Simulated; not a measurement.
# Single-point calculation, with input and output: SnO₂

SnO₂ (slab, 6 atoms in the cell), computed with DFT, PBE, dispersion d3bj, plane waves, PAW, spin-polarised.

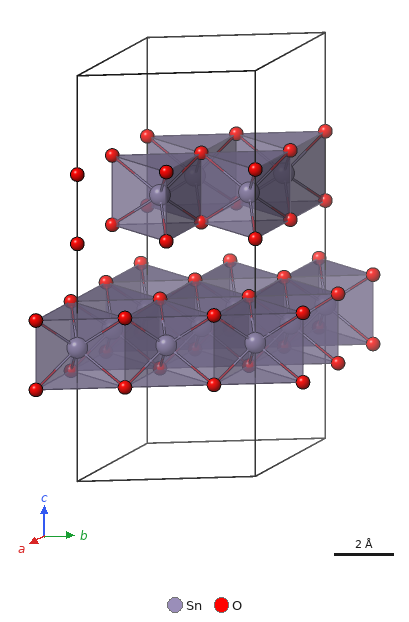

Fig. 1: The structure (polyhedral view of the 2 × 2 repeat of the cell, with the vacuum cut short, seen slightly off an axis; polyhedra are completed across the faces of the cell).

**Input**
```yaml
crystal:
  lattice:
    - [3.0903697235, 0.0, 0.0]
    - [-1.5451848618, 2.6763386877, 0.0]
    - [0.0, 0.0, 42.4438987264]
  atoms:
    - { symbol: Sn, position: [0.0, 0.0, 0.4421844145], spin: 0.2 }
    - { symbol: O, position: [0.3333333333, 0.6666666667, 0.4710439917], spin: 0.2 }
    - { symbol: O, position: [0.3333333333, 0.6666666667, 0.4131841879], spin: 0.2 }
    - { symbol: Sn, position: [0.3333333333, 0.6666666667, 0.5578155855], spin: 0.2 }
    - { symbol: O, position: [0.0, 0.0, 0.5868158121], spin: 0.2 }
    - { symbol: O, position: [0.0, 0.0, 0.5289560083], spin: 0.2 }
  periodic: [true, true, false]
basis:
  ecutwfc: 420
kpoints:
  mp_grid: { grid: [12, 12, 1] }
hamiltonian:
  xc: pbe
  dispersion: d3bj
scf:
  occupations: { method: gaussian, width: 0.02 }
  algorithm: density_mixing
  mixing: { algorithm: msr1, beta: 0.9 }
output:
  forces: true
  eigenvalues: true
  stress: true
magnetization:
  spin_polarized: true
```

Machine: 1 thread of Intel Xeon @ 2.70GHz, 189 GiB of memory available, shared host.

Command:
```bash
dft run input.yaml --threads 1 --pin off --max-ram 2560MiB --backend cpu --events-out ev --progress --plain --runs-dir out
```

**Log**
```
Engine: dft, x86_64-unknown-linux-gnu
Pseudopotentials: kind: paw
Pseudopotential: Sn, paw, valence charge 14, recommended cutoff 420 eV (normal), Sn.paw
Pseudopotential: O, paw, valence charge 6, recommended cutoff 420 eV (normal), O.paw
Functional definition: PBE
  parameter kappa = 0.804
  parameter beta = 0.06672455060314922
  exchange = pbe_x(kappa = kappa, mu = beta*pi^2/3)
  correlation = pbe_c(beta = beta)
Crystal: 6 atoms, lattice volume = 351.048 Å³
Basis set: ecut = 420 eV, 6813 PW (Γ), exchange–correlation on 48×48×576 points (8 copies of the dense FFT grid, shifted against one another)
Bands: 33, of which v1, the nominal top of the filled ones, is band 26 counted from 1 (25 counted from 0)
Symmetry: 12 space group operations
Space group: P-3m1 (ITA 164), of the structure as read, at distance tolerance 7.1e-5 Å
Magnetic group: BNS 164.85 (UNI 1315), of the structure as read, at distance tolerance 7.1e-5 Å
k-points: 19 of 144
Non-local potential: Sn, projectors of the file, l = 0: 2, l = 1: 2, l = 2: 2, l = 3: 2
Non-local potential: O, projectors of the file, l = 0: 2, l = 1: 2, l = 2: 1
PAW form: soft (Blöchl's): semilocal exchange-correlation on the pseudo side does not see the compensation charge
PAW one-centre angular grid: Sn, 590 points (default); XC on 64 Gauss nodes
PAW one-centre angular grid: O, 110 points (default); XC on 64 Gauss nodes
Initial density: superposition of atomic densities (neutral atoms: chi_scale 0, normalization atom)
Starting moments: Σ|m| = 1.2 μB on 6 of 6 sites
Initial wavefunctions: pseudopotential atomic-orbital guess
Functional: x = pbe(κ = 0.804, μ = 0.2195149727645171), c = pbe(β = 0.06672455060314922)
SCF iter   1: F=—  HF=-14320.799462 eV  |F-HF|=—  |Δ(HF+E_count)|=         —  Δρ=4.14e-2 (↑3.15e-2 ↓4.14e-2)  dr2=2.19e1  dr2_m=1.75e-1  M=0.000 μB ∫|m|=0.136 μB  β_m=0.90  ethr=3.10e-3  ⟨swp⟩=14.2  Hψ=9053  notcnv=0
preconditioner: auto → Resta (q_TF=auto, 1.985 Å⁻¹)  ε∞=1.6  [insulator: Δε(μ)=1.996 eV  Ē_g=18.349 eV  σ=0.020 eV  W_gap=1.00  n_scr=26 (ndim 8)  ℏωp=14.3 eV  f_vac=0.754  D(μ)=0.00/eV (n_scr^D=0)  ε∞_Penn≈1.6  vacuum switching on, ρ_ref=2.4e-2 e/Å³]
spin=Collinear: Resta preconditioning applied to the charge; magnetization (m = ρ↑ − ρ↓) channel mixes plain (no charge-response kernel on spin).
SCF iter   2: F=—  HF=-14329.658089 eV  |F-HF|=—  |Δ(HF+E_count)|=    8.86e0  Δρ=6.51e-2 (↑6.37e-2 ↓6.51e-2)  dr2=5.65e1  dr2_m=1.26e-2  M=0.268 μB ∫|m|=0.291 μB  β_m=0.90  ethr=3.10e-3  ⟨swp⟩=6.7  Hψ=5047  notcnv=0  defer=106
preconditioner: auto → LDOS  [metal: Δε(μ)=0.009 eV  Ē_g=19.208 eV  σ=0.020 eV  W_gap=0.24  n_scr=26 (ndim 8)  ℏωp=14.3 eV  f_vac=0.762  D(μ)=10.48/eV (n_scr^D=30)  β=0.9 kept]
spin=Collinear: LDOS preconditioning applied to the charge; magnetization (m = ρ↑ − ρ↓) channel mixes plain (no charge-response kernel on spin).
SCF iter   3: F=—  HF=-14315.020767 eV  |F-HF|=—  |Δ(HF+E_count)|=    1.46e1  Δρ=4.23e-3 (↑2.62e-3 ↓4.23e-3)  dr2=9.20e-2  dr2_m=1.68e-2  M=0.000 μB ∫|m|=0.063 μB  β_m=0.90  ethr=3.10e-3  ⟨swp⟩=5.7  Hψ=4489  notcnv=0  defer=90
SCF iter   4: F=—  HF=-14315.027726 eV  |F-HF|=—  |Δ(HF+E_count)|=   6.96e-3  Δρ=1.00e-3 (↑8.29e-4 ↓1.00e-3)  dr2=4.08e-3  dr2_m=8.86e-4  M=0.000 μB ∫|m|=0.022 μB  β_m=0.90  ethr=1.77e-4  ⟨swp⟩=4.2  Hψ=3630  notcnv=0  defer=106
SCF iter   5: F=—  HF=-14315.027451 eV  |F-HF|=—  |Δ(HF+E_count)|=   2.74e-4  Δρ=3.15e-4 (↑2.99e-4 ↓3.15e-4)  dr2=8.71e-4  dr2_m=7.46e-5  M=0.000 μB ∫|m|=0.008 μB  β_m=0.90  ethr=7.85e-6  ⟨swp⟩=3.3  Hψ=3263  notcnv=0  defer=106
Mixer restart at iter 5: flushing history
spin-set hold released at iteration 5 (site moments contracting): the magnetisation degrees of freedom join the quasi-Newton model from the next iteration; the mixer history was flushed
SCF iter   6: F=—  HF=-14315.027617 eV  |F-HF|=—  |Δ(HF+E_count)|=   1.66e-4  Δρ=2.84e-4 (↑2.84e-4 ↓2.39e-4)  dr2=9.50e-4  dr2_m=9.17e-6  M=0.000 μB ∫|m|=0.003 μB  β_m=0.70  ethr=1.67e-6  ⟨swp⟩=3.4  Hψ=3067  notcnv=0  defer=106
SCF iter   7: F=—  HF=-14315.027298 eV  |F-HF|=—  |Δ(HF+E_count)|=   3.18e-4  Δρ=8.77e-5 (↑3.37e-5 ↓8.77e-5)  dr2=2.35e-5  dr2_m=7.71e-6  M=0.000 μB ∫|m|=0.003 μB  β_m=0.69  ethr=1.67e-6  ⟨swp⟩=2.8  Hψ=2693  notcnv=0  defer=106
SCF iter   8: F=—  HF=-14315.027425 eV  |F-HF|=—  |Δ(HF+E_count)|=   1.26e-4  Δρ=3.94e-5 (↑3.94e-5 ↓1.26e-5)  dr2=3.32e-6  dr2_m=1.87e-6  M=0.000 μB ∫|m|=0.001 μB  β_m=0.71  ethr=4.52e-8  ⟨swp⟩=4.0  Hψ=3045  notcnv=0  defer=106
SCF iter   9: F=—  HF=-14315.027428 eV  |F-HF|=—  |Δ(HF+E_count)|=   2.74e-6  Δρ=9.47e-6 (↑9.47e-6 ↓5.63e-6)  dr2=2.25e-7  dr2_m=1.21e-7  M=0.000 μB ∫|m|=0.000 μB  β_m=0.66  ethr=6.38e-9  ⟨swp⟩=2.9  Hψ=2450  notcnv=0  defer=106
iter 10 did not close the SCF: its close was put off for a magnetic moment that had not settled (scf_convergence_deferred on its scf_iter line)
SCF iter  10: F=-14315.027428 eV  HF=-14315.027428 eV  |F-HF|=2.63e-7  |Δ(HF+E_count)|=   9.02e-8  Δρ=2.55e-6 (↑2.55e-6 ↓1.33e-6)  dr2=1.09e-8  dr2_m=8.19e-9  M=0.000 μB ∫|m|=0.000 μB  β_m=0.75  ethr=1.92e-10  ⟨swp⟩=25.1  Hψ=10409  notcnv=0
iter 11 did not close the SCF: its close was put off for a magnetic moment that had not settled (scf_convergence_deferred on its scf_iter line)
SCF iter  11: F=-14315.027428 eV  HF=-14315.027428 eV  |F-HF|=3.08e-8  |Δ(HF+E_count)|=   2.40e-7  Δρ=6.09e-7 (↑3.15e-7 ↓6.09e-7)  dr2=9.79e-10  dr2_m=4.48e-10  M=0.000 μB ∫|m|=0.000 μB  β_m=0.75  ethr=2.10e-11  ⟨swp⟩=6.4  Hψ=5502  notcnv=0
SCF iter  12: F=-14315.027428 eV  HF=-14315.027428 eV  |F-HF|=1.75e-10  |Δ(HF+E_count)|=   3.12e-8  Δρ=1.45e-7 (↑1.45e-7 ↓1.19e-7)  dr2=8.81e-11  dr2_m=3.41e-11  M=0.000 μB ∫|m|=0.000 μB  ethr=1.88e-12  ⟨swp⟩=3.6  Hψ=5052  notcnv=0
WARN: the starting moments were not kept: the SCF closed with an absolute magnetisation of 6.0e-6 μB, where they sum to 1.2 μB in size (6 sites). That is at most 0.1 of that sum. Measured as dr2_m measures the in/out step, that magnetisation stands 1.0e-11 eV from none, at or under the dr2_threshold of 1.0e-7 eV: it is no larger than a step whose dr2_m would equal this threshold. The system may hold no moment; this SCF shows only that its start led to no more than that. To try another start: raise the starting moments (crystal.atoms[].spin, magnetization.per_species, magnetization.initial_magnetization, or on a non-collinear deck that types none of these the spinor_matrix: blocks that start its atoms; where the total moment is fixed, keep their sum and leave initial_magnetization as it is; typed ones take the place of any that the run laid by itself, positive ones on a crystal's lanthanoids without a Hubbard term where scf.initial_density.shell_occupations: [] is typed) or, if the notice of its spin-set hold's release reads "site moments contracting" or "site moments show no strong build", lengthen the hold (scf.mixing.spin_hold: { on: { confirm: 4 } }). Each may lead to a state that holds a moment. A second SCF, from the converged charge density, with the starting moments and any scf.initial_density.shell_occupations laid on it anew, would have followed, and was not run: the deck does not ask for one (magnetization.retry_lost_moments is false, the default). To let it run, set magnetization.retry_lost_moments: true and run the deck again, where that key's refused combinations let it; where memory then withholds it, that run's warning says so.
SCF 1 converged in 12 iterations: F = -14315.027428 eV  dr2 = 8.81e-11
  greatest PAW one-centre occupation: 0.994 electrons in one spin orbital (limit 2), on the Sn atom at site 3 (counted from 0), in its partial waves of l = 2
```

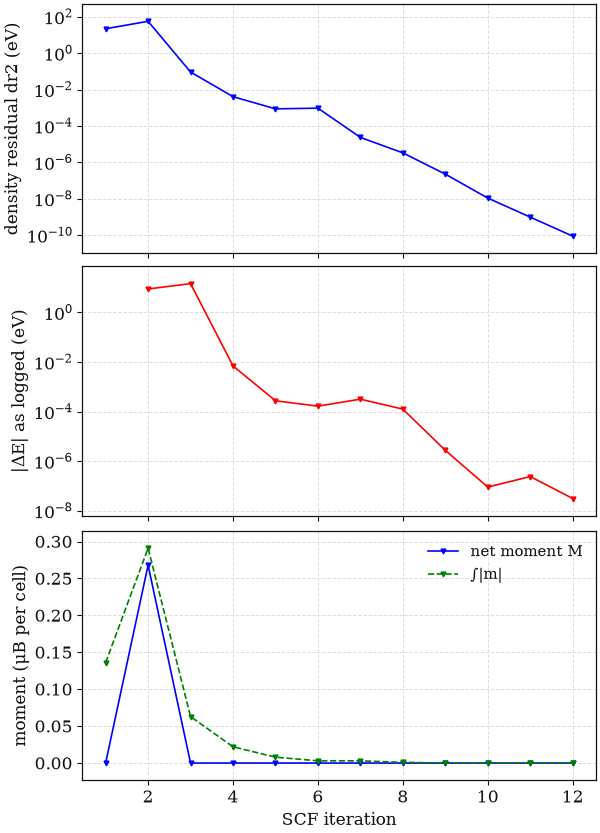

Fig. 2: Convergence of the self-consistent field: density residual dr2, size of the energy change and magnetic moment against the SCF iteration. The residual comes down, with one marked jump up, by a factor of about 2.5, at step 2. The net moment starts and ends at 0.0 μB per cell, and ∫|m| falls to zero.

```
SCF converged after 12 iterations
Magnetization: 0.0000 μB (26.0000 up, 26.0000 down)
Absolute magnetization: 0.0000 μB (∫|ρ↑−ρ↓|, with the PAW one-centre terms)
Spin contamination: 0.0000 ħ² per cell (⟨S²⟩ above its minimum at these occupations)
Per-site moments (μB) at R_I (Å): [(-1.3760721589026335e-7, 0.8927431569425325), (1.3016389813179379e-6, 0.8927431569425325), (-5.57409145121517e-7, 0.8941391952188488), (-1.3760721596171987e-7, 0.8927431569425325), (-5.574091451098901e-7, 0.8941391952188488), (1.3016389813063917e-6, 0.8927431569425325)]
Free energy (F): -14315.027428 eV
Harris-Foulkes:  -14315.027428 eV  (|F-HF|=1.75e-10)
Internal energy: -14315.027428 eV  (E = F + TS)
E sigma→0 (E₀):  -14315.027428 eV
Fermi energy:    -8.222399 eV
--- Per-component energies (eV) ---
  E_band       = -1054.441034
  E_kinetic    = 1072.467758
  E_local      = -227632.245655  (includes V_loc(G=0)·N_el)
  E_nonlocal   = 132.219698
  E_hartree    = 113407.109603
  E_xc         = -1054.540588
  E_vxc        = -562.764748  (∫ρ·V_xc dr)
  E_paw        = -8920.513283  (= ΣΔE_a)
  E_vpaw       = -878.347755  (= ΣTr[D̂ρ^β])
  E_aug_tail   = 0.009346  (compensation charges beyond the density's cutoff)
  E_ewald      = 108681.396838
  E_disp       = -0.931144  (pairwise vdW)
  E_smearing   = -0.000000  (= −TS)
  E_closure    = 0.000000  (closes the sum)
  Σ components = -14315.027428   (vs F -14315.027428, Δ=0.00e0)
--- Forces (eV/Å), atoms counted from 1 ---
  atom   1  Sn    -0.00000000     0.00000000    -0.00402522
  atom   2  O      0.00000000    -0.00000000    -0.00047015
  atom   3  O      0.00000000    -0.00000000     0.00270024
  atom   4  Sn     0.00000000    -0.00000000     0.00402522
  atom   5  O     -0.00000000     0.00000000    -0.00270024
  atom   6  O     -0.00000000     0.00000000     0.00047015
  max |Σ_I F_I| component: 9.25e-18 eV/Å
--- 2D stress c σ (N/m, compression-positive) ---
        0.280513      -0.000000       0.000000
        0.000000       0.280513       0.000000
        0.000000       0.000000       0.000000
  P = ½ c Tr σ = 0.2805 N/m
--- Band table (eV; the first three rows and the last of 38) ---
  k-point 0 ↑: bands = ["-29.2426", "-29.2426", "-29.2426", "-29.2426", "-29.1706", "-29.1702", "-28.9086", "-28.9086", "-28.9085", "-28.9085", "-27.0512", "-26.9614", "-25.3545", "-25.2278", "-14.2516", "-13.9845", "-9.8920", "-9.8920", "-9.8364", "-9.8364", "-9.5820", "-9.3251", "-9.3251", "-9.2801", "-9.2801", "-8.8939", "-7.9994", "-7.4145", "-2.7622", "-2.4552", "-0.2366 (-0.2401°)", "-0.2046", "0.3707"]
  k-point 1 ↑: bands = ["-29.2855", "-29.2851", "-29.2203", "-29.2203", "-29.1338", "-29.1335", "-28.9553", "-28.9547", "-28.9128", "-28.9127", "-26.9626", "-26.8748", "-25.2638", "-25.1404", "-14.2603", "-14.0361", "-10.3659", "-10.2292", "-9.9890", "-9.9284", "-9.6059", "-9.5484", "-9.4636", "-9.3407", "-9.2889", "-8.8040", "-7.5329", "-7.1007", "-2.4166", "-2.1317", "-0.1027 (-0.1059°)", "-0.0652", "0.5103"]
  k-point 2 ↑: bands = ["-29.3691", "-29.3680", "-29.1588", "-29.1588", "-29.0740", "-29.0723", "-29.0654", "-29.0650", "-28.9243", "-28.9241", "-26.7118", "-26.6292", "-25.0220", "-24.9080", "-14.3230", "-14.2166", "-11.1778", "-10.8423", "-10.2492", "-10.2454", "-10.1753", "-10.1721", "-9.3812", "-9.3190", "-9.3136", "-8.6828", "-6.7041", "-6.4586", "-1.5664", "-1.3359 (-1.3359°)", "-0.0806 (-0.0806°)", "0.0088", "0.3651"]
  k-point 18 ↓: bands = ["-29.4754", "-29.4754", "-29.4413", "-29.4413", "-29.0642", "-29.0637", "-29.0624", "-29.0623", "-28.8597", "-28.8597", "-25.1702", "-25.1702", "-23.8871", "-23.8871", "-14.9014", "-14.9014", "-13.6218", "-13.5217", "-11.8502", "-11.8502", "-11.4559", "-11.4559", "-10.5309", "-10.3293", "-8.5108", "-8.5108", "-3.7399", "-3.7399", "-3.7035", "-3.5723", "1.2712", "1.2712", "2.0365"]
  ° read free of the cell's end (the report's vacuum.weakly_bound_levels)
```

**Key numbers**

```json
{"quantity": "outcome", "value": "converged"}
{"quantity": "electrons treated", "value": "52"}
{"quantity": "free energy", "value": "−14315.0274 eV"}
{"quantity": "Fermi energy", "value": "−8.222 eV"}
{"quantity": "gap on the k-point mesh", "value": "0.45 eV"}
{"quantity": "net moment of the cell", "value": "0.00 μB"}
{"quantity": "integrated absolute moment", "value": "0.00 μB"}
{"quantity": "largest force (length of the vector)", "value": "0.004 eV/Å"}
{"quantity": "wall time", "value": "58 s"}
{"quantity": "peak memory", "value": "0.8 GiB"}
```

**Notes**

Settings chosen away from the usual ones: scf.algorithm set to density_mixing; magnetization set to {"spin_polarized": true}; scf.mixing.algorithm set to msr1; scf.mixing.beta set to 0.9. Warnings of the run: some starting moments were not kept.
